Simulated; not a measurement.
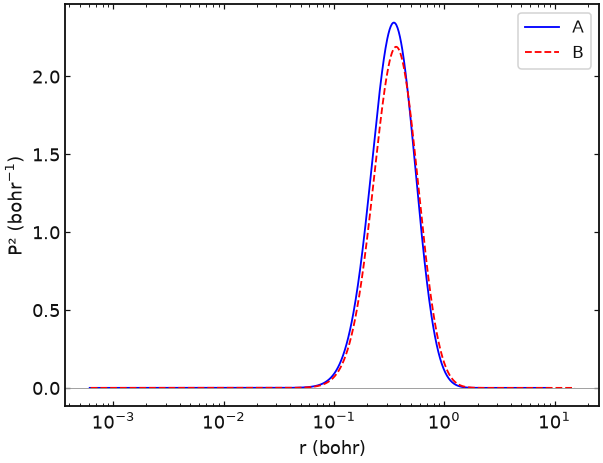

Two nuclei with the same 80 electrons, [Xe] 4f14 5d10 6s2, were computed: Hg; Pb²⁺. All numbers are computed, not measured: scalar-relativistic Kohn-Sham, LDA (Slater exchange, Perdew-Wang correlation), spin-polarised, spherical densities, finite nucleus (the in-house radial solver).

The plot shows P² of the 4f up orbital in both runs (large components where relativistic).

Question: Assign A and B.

Answer: A is Pb²⁺ (⟨r⟩ = 0.454 bohr, eigenvalue −150.2 eV); B is Hg (⟨r⟩ = 0.483 bohr, eigenvalue −96.3 eV). The larger nuclear charge pulls the orbital in.

Timing: of two timed runs behind this, the shorter needed 6.2 s of wall time and the longer 8.9 s, on one thread (processor not recorded).
